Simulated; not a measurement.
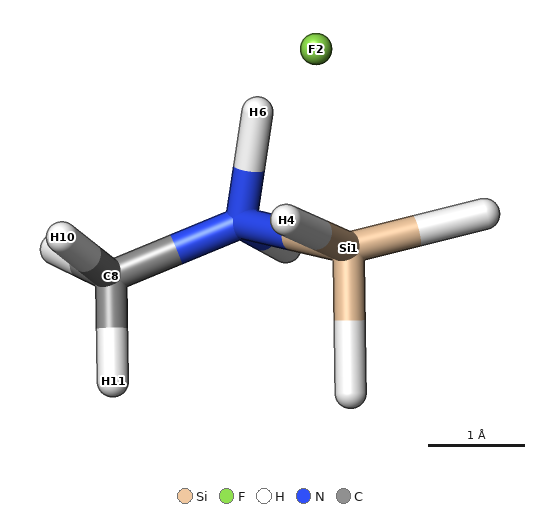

*The input geometry (stick view, seen at a tilt; atoms are numbered from 1 in the order of the input).*

Molecular dynamics, with input and output: CH8FNSi (part 1 of 3)

The run: molecular dynamics of CH8FNSi. Method and program: RKS B3LYP-D4/def2-SVP.

It belongs to a series of runs on one base structure; here: dynamics from the highest image of the converged band. Figures and captions count atoms from 1; the log counts them from 0 in places.

## Input file
```yaml
crystal:
  periodic: [false, false, false]
  atoms:
    - { symbol: Si, position_ang: [-1.320447, 0.432859, -0.030291] }
    - { symbol: F, position_ang: [-1.083716, -0.811446, 1.692864] }
    - { symbol: H, position_ang: [-1.179196, 1.169584, -1.349091] }
    - { symbol: H, position_ang: [-1.227031, 1.53327, 0.958589] }
    - { symbol: H, position_ang: [-2.571411, -0.340555, -0.216133] }
    - { symbol: H, position_ang: [-0.142696, -0.992312, 0.928673] }
    - { symbol: "N", position_ang: [0.24202, -0.607005, -0.143408] }
    - { symbol: C, position_ang: [1.529075, 0.094946, -0.235112] }
    - { symbol: H, position_ang: [0.158202, -1.324226, -0.867142] }
    - { symbol: H, position_ang: [1.636779, 0.758393, 0.635384] }
    - { symbol: H, position_ang: [1.594175, 0.707904, -1.148855] }
    - { symbol: H, position_ang: [2.364344, -0.62151, -0.225379] }
basis:
  gaussian: { orbitals: def2-SVP }
hamiltonian:
  xc: b3lyp
  dispersion: d4
md:
  timestep: 0.5
  n_steps: 200
  ensemble: nve
  temperature: 300.0
  initial_velocities: maxwell_boltzmann
  seed: 7553
```

Launch command:
```bash
dft run input.yaml --threads 2 --pin off --max-ram 3072MiB --backend cpu --events-out ev --progress --plain --runs-dir out
```

## What the program printed
```
Engine: dft, aarch64-unknown-linux-gnu
Functional definition: B3LYP
  parameter a0 = 0.2
  parameter ax = 0.72
  parameter ac = 0.81
  exchange = (1 - a0 - ax)*slater_x + ax*b88_x + a0*exact_x
  correlation = (1 - ac)*vwn_rpa_c + ac*lyp_c
1082 factors; integrals over basis functions are off by at most 3.5e-4 eV
mean field evaluation 1: about -13240.3569 eV, gradient 5.3e1 eV
mean field evaluation 2: about -13236.1783 eV, gradient 7.1e1 eV
mean field evaluation 4: about -13245.9162 eV, gradient 2.3e0 eV
mean field evaluation 8: about -13245.9374 eV, gradient 2.0e-1 eV
mean field -13245.93746709 eV, -486.7792234969 hartree, gradient 4.1e-5 eV, S^2 0.000000; 0 other end points of the search recorded, 0 dependent functions left out
the calculation of the forces begins
reference -13245.93771534 eV, -486.7792326196 hartree; 22, 22 occupied and 78, 78 virtual orbitals, 1082 factors
md step     0: t =     0.00 fs  T =   300.0 K  F+E_penalty+E_count = -13246.26579566 eV  E_kin = 0.387780 eV  conserved = -13245.87801567 eV  (24 SCF iters)
these checks for a lower state are left out or cut short: starts, cluster_reference, orbital_swaps, neighbouring_geometries, increment
1082 factors; integrals over basis functions are off by at most 3.5e-4 eV
mean field evaluation 16: about -13245.9198 eV, gradient 1.0e0 eV
mean field -13245.93344479 eV, -486.7790756799 hartree, gradient 7.7e-5 eV, S^2 0.000000; 0 other end points of the search recorded, 0 dependent functions left out
the calculation of the forces begins
reference -13245.93369311 eV, -486.7790848054 hartree; 22, 22 occupied and 78, 78 virtual orbitals, 1082 factors
md step     1: t =     0.50 fs  T =   297.1 K  F+E_penalty+E_count = -13246.26196785 eV  E_kin = 0.384006 eV  conserved = -13245.87796176 eV  (25 SCF iters, 3 dispersion substeps)
[... from here on the SCF iterations and repeated set-up lines of each step are left out, up to the last step ...]
md step     2: t =     1.00 fs  T =   288.9 K  F+E_penalty+E_count = -13246.25123588 eV  E_kin = 0.373376 eV  conserved = -13245.87785969 eV  (24 SCF iters, 3 dispersion substeps)
md step     3: t =     1.50 fs  T =   276.5 K  F+E_penalty+E_count = -13246.23512607 eV  E_kin = 0.357389 eV  conserved = -13245.87773698 eV  (25 SCF iters, 3 dispersion substeps)
md step     4: t =     2.00 fs  T =   261.4 K  F+E_penalty+E_count = -13246.21550561 eV  E_kin = 0.337880 eV  conserved = -13245.87762520 eV  (24 SCF iters, 3 dispersion substeps)
md step     5: t =     2.50 fs  T =   244.9 K  F+E_penalty+E_count = -13246.19411172 eV  E_kin = 0.316568 eV  conserved = -13245.87754414 eV  (25 SCF iters, 3 dispersion substeps)
md step     6: t =     3.00 fs  T =   228.0 K  F+E_penalty+E_count = -13246.17223349 eV  E_kin = 0.294736 eV  conserved = -13245.87749793 eV  (24 SCF iters, 3 dispersion substeps)
md step     7: t =     3.50 fs  T =   211.3 K  F+E_penalty+E_count = -13246.15064313 eV  E_kin = 0.273168 eV  conserved = -13245.87747487 eV  (24 SCF iters, 3 dispersion substeps)
md step     8: t =     4.00 fs  T =   195.2 K  F+E_penalty+E_count = -13246.12976397 eV  E_kin = 0.252307 eV  conserved = -13245.87745670 eV  (24 SCF iters, 3 dispersion substeps)
md step     9: t =     4.50 fs  T =   179.9 K  F+E_penalty+E_count = -13246.10994259 eV  E_kin = 0.232515 eV  conserved = -13245.87742769 eV  (25 SCF iters, 3 dispersion substeps)
md step    10: t =     5.00 fs  T =   165.8 K  F+E_penalty+E_count = -13246.09167608 eV  E_kin = 0.214292 eV  conserved = -13245.87738448 eV  (25 SCF iters, 3 dispersion substeps)
md step    11: t =     5.50 fs  T =   153.4 K  F+E_penalty+E_count = -13246.07567888 eV  E_kin = 0.198346 eV  conserved = -13245.87733311 eV  (25 SCF iters, 3 dispersion substeps)
md step    12: t =     6.00 fs  T =   143.5 K  F+E_penalty+E_count = -13246.06278675 eV  E_kin = 0.185500 eV  conserved = -13245.87728717 eV  (26 SCF iters, 3 dispersion substeps)
md step    13: t =     6.50 fs  T =   136.5 K  F+E_penalty+E_count = -13246.05374745 eV  E_kin = 0.176486 eV  conserved = -13245.87726192 eV  (25 SCF iters, 3 dispersion substeps)
md step    14: t =     7.00 fs  T =   132.8 K  F+E_penalty+E_count = -13246.04898854 eV  E_kin = 0.171721 eV  conserved = -13245.87726731 eV  (25 SCF iters, 3 dispersion substeps)
md step    15: t =     7.50 fs  T =   132.4 K  F+E_penalty+E_count = -13246.04845299 eV  E_kin = 0.171146 eV  conserved = -13245.87730667 eV  (25 SCF iters, 3 dispersion substeps)
md step    16: t =     8.00 fs  T =   134.8 K  F+E_penalty+E_count = -13246.05155249 eV  E_kin = 0.174178 eV  conserved = -13245.87737407 eV  (24 SCF iters, 3 dispersion substeps)
md step    17: t =     8.50 fs  T =   139.1 K  F+E_penalty+E_count = -13246.05726493 eV  E_kin = 0.179810 eV  conserved = -13245.87745538 eV  (24 SCF iters, 3 dispersion substeps)
md step    18: t =     9.00 fs  T =   144.5 K  F+E_penalty+E_count = -13246.06435680 eV  E_kin = 0.186825 eV  conserved = -13245.87753202 eV  (24 SCF iters, 3 dispersion substeps)
md step    19: t =     9.50 fs  T =   150.2 K  F+E_penalty+E_count = -13246.07167417 eV  E_kin = 0.194088 eV  conserved = -13245.87758618 eV  (25 SCF iters, 3 dispersion substeps)
md step    20: t =    10.00 fs  T =   155.4 K  F+E_penalty+E_count = -13246.07841695 eV  E_kin = 0.200810 eV  conserved = -13245.87760702 eV  (25 SCF iters, 3 dispersion substeps)
md step    21: t =    10.50 fs  T =   159.9 K  F+E_penalty+E_count = -13246.08430266 eV  E_kin = 0.206708 eV  conserved = -13245.87759480 eV  (25 SCF iters, 3 dispersion substeps)
md step    22: t =    11.00 fs  T =   164.0 K  F+E_penalty+E_count = -13246.08955498 eV  E_kin = 0.211993 eV  conserved = -13245.87756157 eV  (25 SCF iters, 3 dispersion substeps)
md step    23: t =    11.50 fs  T =   168.0 K  F+E_penalty+E_count = -13246.09471381 eV  E_kin = 0.217188 eV  conserved = -13245.87752607 eV  (24 SCF iters, 3 dispersion substeps)
md step    24: t =    12.00 fs  T =   172.4 K  F+E_penalty+E_count = -13246.10034259 eV  E_kin = 0.222836 eV  conserved = -13245.87750626 eV  (24 SCF iters, 3 dispersion substeps)
md step    25: t =    12.50 fs  T =   177.3 K  F+E_penalty+E_count = -13246.10675245 eV  E_kin = 0.229240 eV  conserved = -13245.87751223 eV  (24 SCF iters, 3 dispersion substeps)
md step    26: t =    13.00 fs  T =   182.8 K  F+E_penalty+E_count = -13246.11385171 eV  E_kin = 0.236309 eV  conserved = -13245.87754251 eV  (24 SCF iters, 3 dispersion substeps)
md step    27: t =    13.50 fs  T =   188.4 K  F+E_penalty+E_count = -13246.12117007 eV  E_kin = 0.243584 eV  conserved = -13245.87758648 eV  (24 SCF iters, 3 dispersion substeps)
md step    28: t =    14.00 fs  T =   193.7 K  F+E_penalty+E_count = -13246.12802881 eV  E_kin = 0.250400 eV  conserved = -13245.87762855 eV  (24 SCF iters, 3 dispersion substeps)
md step    29: t =    14.50 fs  T =   198.2 K  F+E_penalty+E_count = -13246.13378397 eV  E_kin = 0.256130 eV  conserved = -13245.87765438 eV  (24 SCF iters, 3 dispersion substeps)
md step    30: t =    15.00 fs  T =   201.5 K  F+E_penalty+E_count = -13246.13805327 eV  E_kin = 0.260399 eV  conserved = -13245.87765440 eV  (24 SCF iters, 3 dispersion substeps)
md step    31: t =    15.50 fs  T =   203.6 K  F+E_penalty+E_count = -13246.14086000 eV  E_kin = 0.263233 eV  conserved = -13245.87762716 eV  (24 SCF iters, 3 dispersion substeps)
md step    32: t =    16.00 fs  T =   205.1 K  F+E_penalty+E_count = -13246.14265435 eV  E_kin = 0.265076 eV  conserved = -13245.87757877 eV  (25 SCF iters, 3 dispersion substeps)
md step    33: t =    16.50 fs  T =   206.3 K  F+E_penalty+E_count = -13246.14421623 eV  E_kin = 0.266696 eV  conserved = -13245.87752009 eV  (24 SCF iters, 3 dispersion substeps)
md step    34: t =    17.00 fs  T =   208.1 K  F+E_penalty+E_count = -13246.14647841 eV  E_kin = 0.269013 eV  conserved = -13245.87746512 eV  (25 SCF iters, 3 dispersion substeps)
md step    35: t =    17.50 fs  T =   211.1 K  F+E_penalty+E_count = -13246.15031835 eV  E_kin = 0.272894 eV  conserved = -13245.87742456 eV  (25 SCF iters, 3 dispersion substeps)
md step    36: t =    18.00 fs  T =   215.8 K  F+E_penalty+E_count = -13246.15638433 eV  E_kin = 0.278979 eV  conserved = -13245.87740533 eV  (25 SCF iters, 3 dispersion substeps)
md step    37: t =    18.50 fs  T =   222.5 K  F+E_penalty+E_count = -13246.16498646 eV  E_kin = 0.287577 eV  conserved = -13245.87740959 eV  (25 SCF iters, 3 dispersion substeps)
md step    38: t =    19.00 fs  T =   231.0 K  F+E_penalty+E_count = -13246.17606389 eV  E_kin = 0.298628 eV  conserved = -13245.87743548 eV  (25 SCF iters, 3 dispersion substeps)
md step    39: t =    19.50 fs  T =   241.2 K  F+E_penalty+E_count = -13246.18921072 eV  E_kin = 0.311731 eV  conserved = -13245.87747997 eV  (25 SCF iters, 3 dispersion substeps)
md step    40: t =    20.00 fs  T =   252.3 K  F+E_penalty+E_count = -13246.20372637 eV  E_kin = 0.326187 eV  conserved = -13245.87753983 eV  (24 SCF iters, 3 dispersion substeps)
md step    41: t =    20.50 fs  T =   263.9 K  F+E_penalty+E_count = -13246.21867088 eV  E_kin = 0.341060 eV  conserved = -13245.87761128 eV  (25 SCF iters, 3 dispersion substeps)
md step    42: t =    21.00 fs  T =   274.8 K  F+E_penalty+E_count = -13246.23293361 eV  E_kin = 0.355247 eV  conserved = -13245.87768687 eV  (24 SCF iters, 3 dispersion substeps)
md step    43: t =    21.50 fs  T =   284.4 K  F+E_penalty+E_count = -13246.24535545 eV  E_kin = 0.367602 eV  conserved = -13245.87775377 eV  (25 SCF iters, 3 dispersion substeps)
md step    44: t =    22.00 fs  T =   291.8 K  F+E_penalty+E_count = -13246.25493470 eV  E_kin = 0.377141 eV  conserved = -13245.87779380 eV  (25 SCF iters, 3 dispersion substeps)
md step    45: t =    22.50 fs  T =   296.5 K  F+E_penalty+E_count = -13246.26109934 eV  E_kin = 0.383308 eV  conserved = -13245.87779115 eV  (25 SCF iters, 3 dispersion substeps)
md step    46: t =    23.00 fs  T =   298.8 K  F+E_penalty+E_count = -13246.26394045 eV  E_kin = 0.386199 eV  conserved = -13245.87774164 eV  (25 SCF iters, 3 dispersion substeps)
md step    47: t =    23.50 fs  T =   299.1 K  F+E_penalty+E_count = -13246.26426229 eV  E_kin = 0.386602 eV  conserved = -13245.87766022 eV  (26 SCF iters, 3 dispersion substeps)
md step    48: t =    24.00 fs  T =   298.4 K  F+E_penalty+E_count = -13246.26334758 eV  E_kin = 0.385771 eV  conserved = -13245.87757661 eV  (24 SCF iters, 3 dispersion substeps)
md step    49: t =    24.50 fs  T =   297.8 K  F+E_penalty+E_count = -13246.26249566 eV  E_kin = 0.384973 eV  conserved = -13245.87752278 eV  (25 SCF iters, 3 dispersion substeps)
md step    50: t =    25.00 fs  T =   297.9 K  F+E_penalty+E_count = -13246.26254745 eV  E_kin = 0.385034 eV  conserved = -13245.87751311 eV  (25 SCF iters, 3 dispersion substeps)
md step    51: t =    25.50 fs  T =   298.7 K  F+E_penalty+E_count = -13246.26366915 eV  E_kin = 0.386132 eV  conserved = -13245.87753710 eV  (25 SCF iters, 3 dispersion substeps)
md step    52: t =    26.00 fs  T =   300.1 K  F+E_penalty+E_count = -13246.26550705 eV  E_kin = 0.387939 eV  conserved = -13245.87756795 eV  (25 SCF iters, 3 dispersion substeps)
md step    53: t =    26.50 fs  T =   301.7 K  F+E_penalty+E_count = -13246.26759066 eV  E_kin = 0.390011 eV  conserved = -13245.87757962 eV  (25 SCF iters, 3 dispersion substeps)
md step    54: t =    27.00 fs  T =   303.4 K  F+E_penalty+E_count = -13246.26972897 eV  E_kin = 0.392168 eV  conserved = -13245.87756050 eV  (25 SCF iters, 3 dispersion substeps)
md step    55: t =    27.50 fs  T =   305.3 K  F+E_penalty+E_count = -13246.27220037 eV  E_kin = 0.394686 eV  conserved = -13245.87751486 eV  (25 SCF iters, 3 dispersion substeps)
md step    56: t =    28.00 fs  T =   308.1 K  F+E_penalty+E_count = -13246.27569956 eV  E_kin = 0.398243 eV  conserved = -13245.87745695 eV  (25 SCF iters, 3 dispersion substeps)
md step    57: t =    28.50 fs  T =   312.3 K  F+E_penalty+E_count = -13246.28112348 eV  E_kin = 0.403720 eV  conserved = -13245.87740388 eV  (25 SCF iters, 3 dispersion substeps)
md step    58: t =    29.00 fs  T =   318.7 K  F+E_penalty+E_count = -13246.28930148 eV  E_kin = 0.411930 eV  conserved = -13245.87737143 eV  (26 SCF iters, 3 dispersion substeps)
md step    59: t =    29.50 fs  T =   327.5 K  F+E_penalty+E_count = -13246.30073902 eV  E_kin = 0.423367 eV  conserved = -13245.87737223 eV  (26 SCF iters, 3 dispersion substeps)
md step    60: t =    30.00 fs  T =   338.9 K  F+E_penalty+E_count = -13246.31541311 eV  E_kin = 0.438000 eV  conserved = -13245.87741345 eV  (25 SCF iters, 3 dispersion substeps)
md step    61: t =    30.50 fs  T =   352.1 K  F+E_penalty+E_count = -13246.33265992 eV  E_kin = 0.455167 eV  conserved = -13245.87749339 eV  (25 SCF iters, 3 dispersion substeps)
md step    62: t =    31.00 fs  T =   366.4 K  F+E_penalty+E_count = -13246.35120762 eV  E_kin = 0.473609 eV  conserved = -13245.87759868 eV  (25 SCF iters, 3 dispersion substeps)
md step    63: t =    31.50 fs  T =   380.4 K  F+E_penalty+E_count = -13246.36939193 eV  E_kin = 0.491687 eV  conserved = -13245.87770493 eV  (24 SCF iters, 3 dispersion substeps)
md step    64: t =    32.00 fs  T =   392.8 K  F+E_penalty+E_count = -13246.38553646 eV  E_kin = 0.507752 eV  conserved = -13245.87778457 eV  (24 SCF iters, 3 dispersion substeps)
md step    65: t =    32.50 fs  T =   402.7 K  F+E_penalty+E_count = -13246.39839542 eV  E_kin = 0.520582 eV  conserved = -13245.87781342 eV  (24 SCF iters, 3 dispersion substeps)
md step    66: t =    33.00 fs  T =   409.8 K  F+E_penalty+E_count = -13246.40752409 eV  E_kin = 0.529743 eV  conserved = -13245.87778076 eV  (24 SCF iters, 3 dispersion substeps)
md step    67: t =    33.50 fs  T =   414.5 K  F+E_penalty+E_count = -13246.41343462 eV  E_kin = 0.535739 eV  conserved = -13245.87769529 eV  (25 SCF iters, 3 dispersion substeps)
md step    68: t =    34.00 fs  T =   417.7 K  F+E_penalty+E_count = -13246.41745040 eV  E_kin = 0.539865 eV  conserved = -13245.87758567 eV  (25 SCF iters, 3 dispersion substeps)
md step    69: t =    34.50 fs  T =   420.7 K  F+E_penalty+E_count = -13246.42125754 eV  E_kin = 0.543765 eV  conserved = -13245.87749266 eV  (25 SCF iters, 3 dispersion substeps)
md step    70: t =    35.00 fs  T =   424.6 K  F+E_penalty+E_count = -13246.42627412 eV  E_kin = 0.548820 eV  conserved = -13245.87745396 eV  (25 SCF iters, 3 dispersion substeps)
md step    71: t =    35.50 fs  T =   429.8 K  F+E_penalty+E_count = -13246.43307796 eV  E_kin = 0.555593 eV  conserved = -13245.87748490 eV  (25 SCF iters, 3 dispersion substeps)
md step    72: t =    36.00 fs  T =   436.0 K  F+E_penalty+E_count = -13246.44117980 eV  E_kin = 0.563611 eV  conserved = -13245.87756850 eV  (24 SCF iters, 3 dispersion substeps)
md step    73: t =    36.50 fs  T =   442.2 K  F+E_penalty+E_count = -13246.44929366 eV  E_kin = 0.571633 eV  conserved = -13245.87766093 eV  (24 SCF iters, 3 dispersion substeps)
md step    74: t =    37.00 fs  T =   447.4 K  F+E_penalty+E_count = -13246.45600304 eV  E_kin = 0.578289 eV  conserved = -13245.87771429 eV  (25 SCF iters, 3 dispersion substeps)
md step    75: t =    37.50 fs  T =   450.9 K  F+E_penalty+E_count = -13246.46049584 eV  E_kin = 0.582797 eV  conserved = -13245.87769859 eV  (25 SCF iters, 3 dispersion substeps)
md step    76: t =    38.00 fs  T =   452.9 K  F+E_penalty+E_count = -13246.46302911 eV  E_kin = 0.585416 eV  conserved = -13245.87761323 eV  (25 SCF iters, 3 dispersion substeps)
md step    77: t =    38.50 fs  T =   454.5 K  F+E_penalty+E_count = -13246.46494453 eV  E_kin = 0.587460 eV  conserved = -13245.87748409 eV  (25 SCF iters, 3 dispersion substeps)
md step    78: t =    39.00 fs  T =   457.2 K  F+E_penalty+E_count = -13246.46826767 eV  E_kin = 0.590915 eV  conserved = -13245.87735261 eV  (25 SCF iters, 3 dispersion substeps)
md step    79: t =    39.50 fs  T =   462.5 K  F+E_penalty+E_count = -13246.47506459 eV  E_kin = 0.597804 eV  conserved = -13245.87726023 eV  (23 SCF iters, 3 dispersion substeps)
md step    80: t =    40.00 fs  T =   471.6 K  F+E_penalty+E_count = -13246.48678796 eV  E_kin = 0.609552 eV  conserved = -13245.87723609 eV  (23 SCF iters, 3 dispersion substeps)
md step    81: t =    40.50 fs  T =   484.7 K  F+E_penalty+E_count = -13246.50381682 eV  E_kin = 0.626527 eV  conserved = -13245.87728952 eV  (25 SCF iters, 3 dispersion substeps)
md step    82: t =    41.00 fs  T =   501.2 K  F+E_penalty+E_count = -13246.52531419 eV  E_kin = 0.647907 eV  conserved = -13245.87740714 eV  (22 SCF iters, 3 dispersion substeps)
md step    83: t =    41.50 fs  T =   519.8 K  F+E_penalty+E_count = -13246.54942865 eV  E_kin = 0.671868 eV  conserved = -13245.87756037 eV  (24 SCF iters, 3 dispersion substeps)
md step    84: t =    42.00 fs  T =   538.5 K  F+E_penalty+E_count = -13246.57375653 eV  E_kin = 0.696045 eV  conserved = -13245.87771156 eV  (25 SCF iters, 3 dispersion substeps)
md step    85: t =    42.50 fs  T =   555.6 K  F+E_penalty+E_count = -13246.59594690 eV  E_kin = 0.718124 eV  conserved = -13245.87782241 eV  (25 SCF iters, 3 dispersion substeps)
```

Run time: the B3LYP-D4/def2-SVP dynamics run behind this (12 atoms in its input) took 6.1 min of wall time on 2 threads of Arm Neoverse V2, with a peak memory of 0.2 GiB. The host was shared with other jobs. The program was a development build.
